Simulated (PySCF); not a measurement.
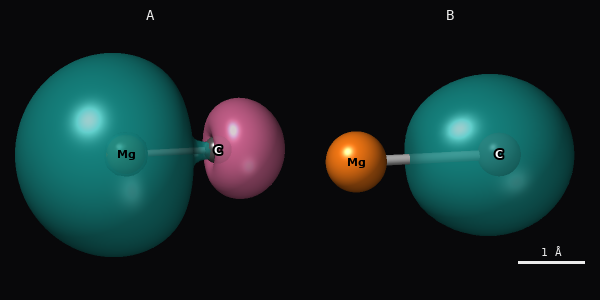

Figure. MgC (charge −1, quartet). Two frontier β-spin orbitals, each drawn at the value that holds 80 % of its norm (teal and pink are the two phases), in no order; of a degenerate pair one member is drawn.

Level of theory: PBE0/aug-pcseg-1, non-relativistic, at a bond length of 2.257 Å in PySCF.

Question: Label each orbital by symmetry, say whether it is occupied, and order them by energy.

Answer: Orbital B: σ, occupied in this spin, −6.68 eV; mainly on C (95 %).
Orbital A: σ, occupied in this spin, −0.39 eV; mainly on Mg (95 %).
